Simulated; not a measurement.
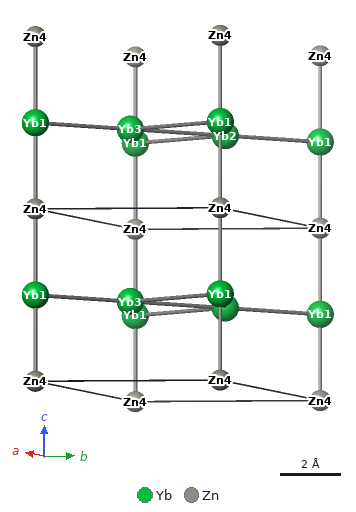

This is the input geometry for a relaxation of solid Yb3Zn (a generated structure, set up in P6/mmm). Style: ball-and-stick. Shown: the cell of the calculation, repeated 1 × 1 × 2 with one cell outlined, from a free direction.

The calculation used an electronic-structure code, DFT PBE, scalar-relativistic, plane waves, PAW.

Input file:
```yaml
crystal:
  lattice:
    - [6.2379739973, 0.0, 0.0]
    - [-3.1189869987, 5.4022439498, 0.0]
    - [0.0, 0.0, 5.8584763824]
  atoms:
    - { symbol: Yb, position: [0.0, 0.0, 0.5] }
    - { symbol: Yb, position: [0.3333333333, 0.6666666667, 0.5] }
    - { symbol: Yb, position: [0.6666666667, 0.3333333333, 0.5] }
    - { symbol: Zn, position: [0.0, 0.0, 0.0] }
basis:
  ecutwfc: 420
kpoints:
  mp_grid: { grid: [12, 12, 8] }
hamiltonian:
  xc: pbe
scf:
  occupations: { method: gaussian, width: 0.1 }
output:
  forces: true
  stress: true
  eigenvalues: true
  write_density: true
  write_potential: true
  elf: true
  volumetric_format: npy
relax:
  adjacent_minimum: "off"
  f_tol: 0.01
  max_steps: 80
  cell: { stress_tol: 0.05 }
```

Launched with:
```bash
dft run input.yaml --threads 1 --pin off --max-ram 2560MiB --backend cpu --events-out ev --progress --plain --runs-dir out
```

Predict the outcome.

After 2 accepted moves (3 points after the start) the energy has fallen by 0.4 meV per atom. All forces vanish by symmetry, so only the cell relaxes. The pressure goes from 0.04 to 0.00 GPa. At 1 point the geometry stayed and the basis and grid were re-selected for the new cell (energy shift of less than 0.05 meV per atom at most each time). No atom moves by more than 0.005 Å relative to the cell. The drawn cell changes as follows: a = b 6.238 → 6.264 Å (+0.4 %), c 5.858 → 5.825 Å (−0.6 %); the volume changes by +0.3 %. Some distances before and after: Yb1–Zn4 2.929 → 2.912 Å, Yb1–Yb2 3.601 → 3.617 Å. The space group stays P6/mmm (No. 191). Cost: 4.9 min on 1 thread of Intel(R) Xeon(R) Processor @ 2.70GHz, with other jobs on the host, peak memory 0.93 GiB.

History of the run:

```tsv
step	E − E(0), meV/atom	pressure, GPa	volume, Å³/atom	note
0	0.00	0.04	49.356	
1	-0.26	0.02	49.422	
2	-0.36	0.00	49.487	
3	-0.39	0.00	49.487	same geometry, new basis
```

Final geometry:

```
CELL_PARAMETERS angstrom
6.26438 0.00000 0.00000
-3.13219 5.42511 0.00000
0.00000 0.00000 5.82463
ATOMIC_POSITIONS crystal
Yb 0.00000 0.00000 0.50000
Yb 0.33333 0.66667 0.50000
Yb 0.66667 0.33333 0.50000
Zn 0.00000 0.00000 0.00000
```

Limits of the set-up: 4f states are treated without a Hubbard U.
